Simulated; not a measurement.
BH3: molecular dynamics (part 1 of 2)

BH3, computed with RKS B3LYP-D4/def2-SVPD.

One setting was made poor on purpose. It belongs to a series of runs on one base structure; here: dynamics from the start. Figures and captions count atoms from 1; the log counts them from 0 in places.

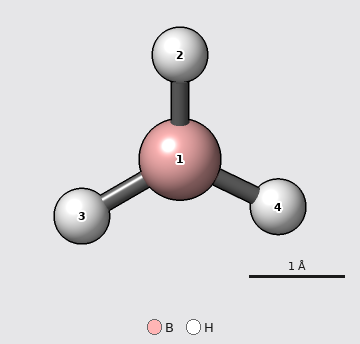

*The starting structure (ball-and-stick view, seen at a tilt; atoms are numbered from 1 in the order of the input).*

Bond lengths as drawn: B–H 1.20 Å.

### Input file
```yaml
crystal:
  periodic: [false, false, false]
  atoms:
    - { symbol: B, position_ang: [0.0, 0.0, -2.0e-06] }
    - { symbol: H, position_ang: [0.0, 0.0, 1.201137] }
    - { symbol: H, position_ang: [1.040219, 0.0, -0.600567] }
    - { symbol: H, position_ang: [-1.040219, 0.0, -0.600567] }
basis:
  gaussian: { orbitals: def2-SVPD }
hamiltonian:
  xc: b3lyp
  dispersion: d4
md:
  timestep: 3.0
  n_steps: 40
  ensemble: nve
  temperature: 100.0
  initial_velocities: maxwell_boltzmann
  seed: 688498
```

Machine: 1 thread of Arm Neoverse V1, 24 GiB of memory available, shared host.

Launch command:
```bash
dft run input.yaml --threads 1 --pin off --max-ram 2048MiB --backend cpu --events-out ev --progress --plain --runs-dir out
```

### Output
```
Engine: dft, aarch64-unknown-linux-gnu
Functional definition: B3LYP
  parameter a0 = 0.2
  parameter ax = 0.72
  parameter ac = 0.81
  exchange = (1 - a0 - ax)*slater_x + ax*b88_x + a0*exact_x
  correlation = (1 - ac)*vwn_rpa_c + ac*lyp_c
351 factors; their error is unknown
mean field evaluation 1: about -722.9824 eV, gradient 1.2e1 eV
mean field evaluation 2: about -723.3917 eV, gradient 7.7e0 eV
mean field evaluation 4: about -723.6114 eV, gradient 2.0e-2 eV
mean field evaluation 8: about -723.6071 eV, gradient 2.2e-4 eV
mean field -723.60708910 eV, -26.5920700461 hartree, gradient 4.9e-6 eV, S^2 0.000000; 0 other end points of the search recorded, 0 dependent functions left out
the calculation of the forces begins
reference -723.60726365 eV, -26.5920764605 hartree; 4, 4 occupied and 40, 40 virtual orbitals, 351 factors
md step     0: t =     0.00 fs  T =   100.0 K  F+E_penalty+E_count = -723.63399899 eV  E_kin = 0.025852 eV  conserved = -723.60814699 eV  (25 SCF iters)
these checks for a lower state are left out or cut short: starts, cluster_reference, orbital_swaps, neighbouring_geometries, increment
351 factors; their error is unknown
mean field evaluation 16: about -723.5865 eV, gradient 1.8e-5 eV
mean field -723.58646348 eV, -26.5913120683 hartree, gradient 6.9e-5 eV, S^2 0.000000; 0 other end points of the search recorded, 0 dependent functions left out
[... from here on the field's lines of each further geometry are left out, up to the last ...]
md step     1: t =     3.00 fs  T =    49.3 K  F+E_penalty+E_count = -723.61336483 eV  E_kin = 0.012757 eV  conserved = -723.60060811 eV  (23 SCF iters, 3 dispersion substeps)
md step     2: t =     6.00 fs  T =    22.8 K  F+E_penalty+E_count = -723.61057768 eV  E_kin = 0.005883 eV  conserved = -723.60469479 eV  (22 SCF iters, 3 dispersion substeps)
md step     3: t =     9.00 fs  T =    18.7 K  F+E_penalty+E_count = -723.60559681 eV  E_kin = 0.004834 eV  conserved = -723.60076256 eV  (22 SCF iters, 3 dispersion substeps)
md step     4: t =    12.00 fs  T =    85.4 K  F+E_penalty+E_count = -723.62885308 eV  E_kin = 0.022090 eV  conserved = -723.60676275 eV  (23 SCF iters, 3 dispersion substeps)
md step     5: t =    15.00 fs  T =    80.6 K  F+E_penalty+E_count = -723.62388897 eV  E_kin = 0.020835 eV  conserved = -723.60305427 eV  (24 SCF iters, 3 dispersion substeps)
md step     6: t =    18.00 fs  T =    42.0 K  F+E_penalty+E_count = -723.61495932 eV  E_kin = 0.010860 eV  conserved = -723.60409910 eV  (25 SCF iters, 3 dispersion substeps)
md step     7: t =    21.00 fs  T =     6.4 K  F+E_penalty+E_count = -723.60268509 eV  E_kin = 0.001667 eV  conserved = -723.60101812 eV  (23 SCF iters, 3 dispersion substeps)
md step     8: t =    24.00 fs  T =    51.5 K  F+E_penalty+E_count = -723.61777205 eV  E_kin = 0.013314 eV  conserved = -723.60445849 eV  (22 SCF iters, 3 dispersion substeps)
md step     9: t =    27.00 fs  T =    87.0 K  F+E_penalty+E_count = -723.62675953 eV  E_kin = 0.022481 eV  conserved = -723.60427834 eV  (23 SCF iters, 3 dispersion substeps)
md step    10: t =    30.00 fs  T =    70.5 K  F+E_penalty+E_count = -723.62283407 eV  E_kin = 0.018226 eV  conserved = -723.60460845 eV  (22 SCF iters, 3 dispersion substeps)
md step    11: t =    33.00 fs  T =    18.1 K  F+E_penalty+E_count = -723.60668844 eV  E_kin = 0.004677 eV  conserved = -723.60201124 eV  (22 SCF iters, 3 dispersion substeps)
md step    12: t =    36.00 fs  T =    21.7 K  F+E_penalty+E_count = -723.60869464 eV  E_kin = 0.005611 eV  conserved = -723.60308395 eV  (21 SCF iters, 3 dispersion substeps)
md step    13: t =    39.00 fs  T =    64.9 K  F+E_penalty+E_count = -723.62028099 eV  E_kin = 0.016765 eV  conserved = -723.60351590 eV  (23 SCF iters, 3 dispersion substeps)
md step    14: t =    42.00 fs  T =    88.2 K  F+E_penalty+E_count = -723.62814705 eV  E_kin = 0.022795 eV  conserved = -723.60535193 eV  (23 SCF iters, 3 dispersion substeps)
md step    15: t =    45.00 fs  T =    47.2 K  F+E_penalty+E_count = -723.61519083 eV  E_kin = 0.012196 eV  conserved = -723.60299450 eV  (24 SCF iters, 3 dispersion substeps)
md step    16: t =    48.00 fs  T =    15.4 K  F+E_penalty+E_count = -723.60728143 eV  E_kin = 0.003977 eV  conserved = -723.60330416 eV  (25 SCF iters, 3 dispersion substeps)
md step    17: t =    51.00 fs  T =    32.2 K  F+E_penalty+E_count = -723.61066921 eV  E_kin = 0.008331 eV  conserved = -723.60233869 eV  (25 SCF iters, 3 dispersion substeps)
md step    18: t =    54.00 fs  T =    80.6 K  F+E_penalty+E_count = -723.62565328 eV  E_kin = 0.020846 eV  conserved = -723.60480757 eV  (21 SCF iters, 3 dispersion substeps)
md step    19: t =    57.00 fs  T =    76.8 K  F+E_penalty+E_count = -723.62371620 eV  E_kin = 0.019853 eV  conserved = -723.60386277 eV  (22 SCF iters, 3 dispersion substeps)
md step    20: t =    60.00 fs  T =    33.9 K  F+E_penalty+E_count = -723.61248857 eV  E_kin = 0.008768 eV  conserved = -723.60372042 eV  (23 SCF iters, 3 dispersion substeps)
md step    21: t =    63.00 fs  T =    13.8 K  F+E_penalty+E_count = -723.60598005 eV  E_kin = 0.003566 eV  conserved = -723.60241453 eV  (23 SCF iters, 3 dispersion substeps)
md step    22: t =    66.00 fs  T =    50.6 K  F+E_penalty+E_count = -723.61607305 eV  E_kin = 0.013094 eV  conserved = -723.60297903 eV  (21 SCF iters, 3 dispersion substeps)
md step    23: t =    69.00 fs  T =    88.8 K  F+E_penalty+E_count = -723.62771406 eV  E_kin = 0.022964 eV  conserved = -723.60474965 eV  (23 SCF iters, 3 dispersion substeps)
md step    24: t =    72.00 fs  T =    62.1 K  F+E_penalty+E_count = -723.61931424 eV  E_kin = 0.016059 eV  conserved = -723.60325562 eV  (25 SCF iters, 3 dispersion substeps)
md step    25: t =    75.00 fs  T =    23.0 K  F+E_penalty+E_count = -723.61009913 eV  E_kin = 0.005949 eV  conserved = -723.60415014 eV  (25 SCF iters, 3 dispersion substeps)
md step    26: t =    78.00 fs  T =    17.6 K  F+E_penalty+E_count = -723.60572022 eV  E_kin = 0.004560 eV  conserved = -723.60115975 eV  (22 SCF iters, 3 dispersion substeps)
md step    27: t =    81.00 fs  T =    75.9 K  F+E_penalty+E_count = -723.62509762 eV  E_kin = 0.019617 eV  conserved = -723.60548019 eV  (23 SCF iters, 3 dispersion substeps)
md step    28: t =    84.00 fs  T =    80.4 K  F+E_penalty+E_count = -723.62330252 eV  E_kin = 0.020785 eV  conserved = -723.60251729 eV  (23 SCF iters, 3 dispersion substeps)
md step    29: t =    87.00 fs  T =    52.7 K  F+E_penalty+E_count = -723.61961064 eV  E_kin = 0.013629 eV  conserved = -723.60598161 eV  (23 SCF iters, 3 dispersion substeps)
md step    30: t =    90.00 fs  T =     4.3 K  F+E_penalty+E_count = -723.60158575 eV  E_kin = 0.001121 eV  conserved = -723.60046457 eV  (22 SCF iters, 3 dispersion substeps)
md step    31: t =    93.00 fs  T =    47.3 K  F+E_penalty+E_count = -723.61773556 eV  E_kin = 0.012238 eV  conserved = -723.60549739 eV  (23 SCF iters, 3 dispersion substeps)
md step    32: t =    96.00 fs  T =    76.9 K  F+E_penalty+E_count = -723.62200286 eV  E_kin = 0.019879 eV  conserved = -723.60212384 eV  (23 SCF iters, 3 dispersion substeps)
md step    33: t =    99.00 fs  T =    82.9 K  F+E_penalty+E_count = -723.62805880 eV  E_kin = 0.021440 eV  conserved = -723.60661839 eV  (25 SCF iters, 3 dispersion substeps)
md step    34: t =   102.00 fs  T =    18.7 K  F+E_penalty+E_count = -723.60584919 eV  E_kin = 0.004845 eV  conserved = -723.60100425 eV  (23 SCF iters, 3 dispersion substeps)
md step    35: t =   105.00 fs  T =    24.2 K  F+E_penalty+E_count = -723.61098610 eV  E_kin = 0.006253 eV  conserved = -723.60473318 eV  (23 SCF iters, 3 dispersion substeps)
md step    36: t =   108.00 fs  T =    53.2 K  F+E_penalty+E_count = -723.61553522 eV  E_kin = 0.013741 eV  conserved = -723.60179376 eV  (23 SCF iters, 3 dispersion substeps)
md step    37: t =   111.00 fs  T =    95.0 K  F+E_penalty+E_count = -723.63121938 eV  E_kin = 0.024563 eV  conserved = -723.60665675 eV  (23 SCF iters, 3 dispersion substeps)
md step    38: t =   114.00 fs  T =    47.7 K  F+E_penalty+E_count = -723.61426511 eV  E_kin = 0.012327 eV  conserved = -723.60193828 eV  (22 SCF iters, 3 dispersion substeps)
md step    39: t =   117.00 fs  T =    23.9 K  F+E_penalty+E_count = -723.61060117 eV  E_kin = 0.006167 eV  conserved = -723.60443402 eV  (23 SCF iters, 3 dispersion substeps)
the calculation of the forces begins
reference -723.58018476 eV, -26.5910813298 hartree; 4, 4 occupied and 40, 40 virtual orbitals, 351 factors
351 factors; their error is unknown
mean field evaluation 256: about -723.5800 eV, gradient 1.9e-5 eV
mean field -723.58001105 eV, -26.5910749459 hartree, gradient 7.9e-5 eV, S^2 0.000000; 1 other end points of the search recorded, 0 dependent functions left out
the calculation of the forces begins
reference -723.58018476 eV, -26.5910813298 hartree; 4, 4 occupied and 40, 40 virtual orbitals, 351 factors
md step    40: t =   120.00 fs  T =    23.1 K  F+E_penalty+E_count = -723.60691250 eV  E_kin = 0.005969 eV  conserved = -723.60094357 eV  (23 SCF iters, 3 dispersion substeps)
```

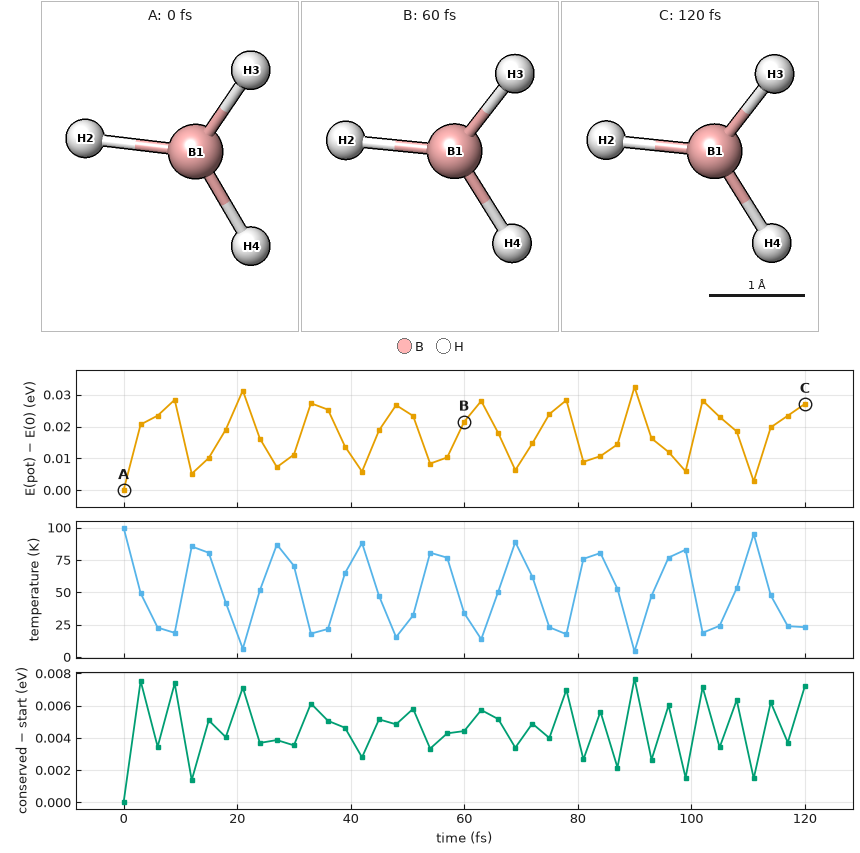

*Frames of the molecular dynamics (ball-and-stick, seen at a tilt) above the curves, on which the letters mark them.*

The trajectory kept here has 41 frames over 120 fs. The temperature starts at 100 K, ranges from 4 to 100 K and averages 47 K over the second half. The potential energy ends 0.027 eV above its first value. The conserved quantity stays within 0.0077 eV. After an unweighted best fit of the last frame on the first, the root-mean-square displacement is 0.04 Å.

```
Total energy: -723.60708622 eV, -26.5920699399 hartree
Atom 0 at     0.004063    -0.003752     0.005991 Å, force    -0.252069     0.186474    -0.260502 eV/Å
Atom 1 at    -0.030160     0.020941     1.191014 Å, force     0.146867    -0.060708     0.340919 eV/Å
Atom 2 at     0.993892     0.012905    -0.641665 Å, force     0.557650    -0.060438     0.011768 eV/Å
Atom 3 at    -1.007304     0.006393    -0.613614 Å, force    -0.452448    -0.065328    -0.092186 eV/Å
Dipole moment:     0.004828    -0.007900     0.006606 e Å
```

### Trajectory as extended XYZ (Å, eV, eV/Å), 41 frames, from step=0 to step=40
```
4
Properties=species:S:1:pos:R:3:forces:R:3 step=0 time_fs=0.0 energy=-723.63400 temperature=100.0
B     0.0000    0.0000    0.0000    0.0000   0.0000   0.0000
H     0.0000    0.0000    1.2011    0.0000   0.0000   0.0009
H     1.0402    0.0000   -0.6006    0.0008   0.0000  -0.0005
H    -1.0402    0.0000   -0.6006   -0.0008   0.0000  -0.0005
4
Properties=species:S:1:pos:R:3:forces:R:3 step=1 time_fs=3.0 energy=-723.61337 temperature=49.3
B     0.0035   -0.0024    0.0036   -0.3828   0.1201   0.0845
H    -0.0219    0.0086    1.1969    0.1081  -0.0417   0.1526
H     0.9966    0.0086   -0.6260    0.6736  -0.0381  -0.1431
H    -1.0127    0.0086   -0.6100   -0.3988  -0.0404  -0.0940
4
Properties=species:S:1:pos:R:3:forces:R:3 step=2 time_fs=6.0 energy=-723.61058 temperature=22.8
B     0.0040   -0.0039    0.0080   -0.1164   0.2045  -0.5870
H    -0.0345    0.0137    1.2058    0.1729  -0.0666   0.0094
H     1.0111    0.0140   -0.6638    0.0161  -0.0698   0.4108
H    -1.0196    0.0138   -0.6276   -0.0727  -0.0681   0.1669
4
Properties=species:S:1:pos:R:3:forces:R:3 step=3 time_fs=9.0 energy=-723.60560 temperature=18.7
B     0.0035   -0.0037    0.0076   -0.0714   0.2007  -0.6270
H    -0.0322    0.0130    1.2156    0.1661  -0.0649  -0.2249
H     1.0269    0.0133   -0.6661   -0.2815  -0.0689   0.5563
H    -1.0328    0.0131   -0.6307    0.1868  -0.0669   0.2956
4
Properties=species:S:1:pos:R:3:forces:R:3 step=4 time_fs=12.0 energy=-723.62885 temperature=85.4
B     0.0025   -0.0019    0.0022   -0.2596   0.0968   0.0577
H    -0.0156    0.0067    1.2059    0.0802  -0.0330  -0.0863
H     1.0185    0.0067   -0.6206    0.2740  -0.0313   0.0057
H    -1.0298    0.0066   -0.6084   -0.0947  -0.0324   0.0229
4
Properties=species:S:1:pos:R:3:forces:R:3 step=5 time_fs=15.0 energy=-723.62389 temperature=80.6
B    -0.0006    0.0007   -0.0028   -0.0596  -0.0362   0.2921
H     0.0080   -0.0025    1.1889   -0.0418   0.0124   0.2545
H     1.0337   -0.0026   -0.5745    0.3747   0.0118  -0.3252
H    -1.0350   -0.0027   -0.5842   -0.2734   0.0121  -0.2215
4
Properties=species:S:1:pos:R:3:forces:R:3 step=6 time_fs=18.0 energy=-723.61496 temperature=42.0
B    -0.0042    0.0030   -0.0054    0.4104  -0.1610   0.0774
H     0.0279   -0.0105    1.1937   -0.1447   0.0520   0.0907
H     1.0811   -0.0109   -0.5565   -0.4598   0.0557  -0.0991
H    -1.0638   -0.0109   -0.5790    0.1940   0.0533  -0.0691
4
Properties=species:S:1:pos:R:3:forces:R:3 step=7 time_fs=21.0 energy=-723.60268 temperature=6.4
B    -0.0045    0.0040   -0.0074    0.3103  -0.2194   0.3515
H     0.0354   -0.0141    1.2064   -0.1924   0.0725  -0.2420
H     1.0890   -0.0144   -0.5470   -0.5283   0.0739  -0.1344
H    -1.0758   -0.0146   -0.5798    0.4104   0.0730   0.0250
4
Properties=species:S:1:pos:R:3:forces:R:3 step=8 time_fs=24.0 energy=-723.61777 temperature=51.5
B    -0.0023    0.0033   -0.0066   -0.0731  -0.1675   0.6100
H     0.0263   -0.0115    1.1982   -0.1421   0.0581  -0.0399
H     1.0513   -0.0115   -0.5491    0.2320   0.0533  -0.4207
H    -1.0525   -0.0119   -0.5784   -0.0167   0.0561  -0.1494
```

Timing: the B3LYP-D4/def2-SVPD dynamics run behind this (4 atoms in its input) took 18 s on one thread of Arm Neoverse V1. The machine was shared, so the time is rough. The program was a development build.
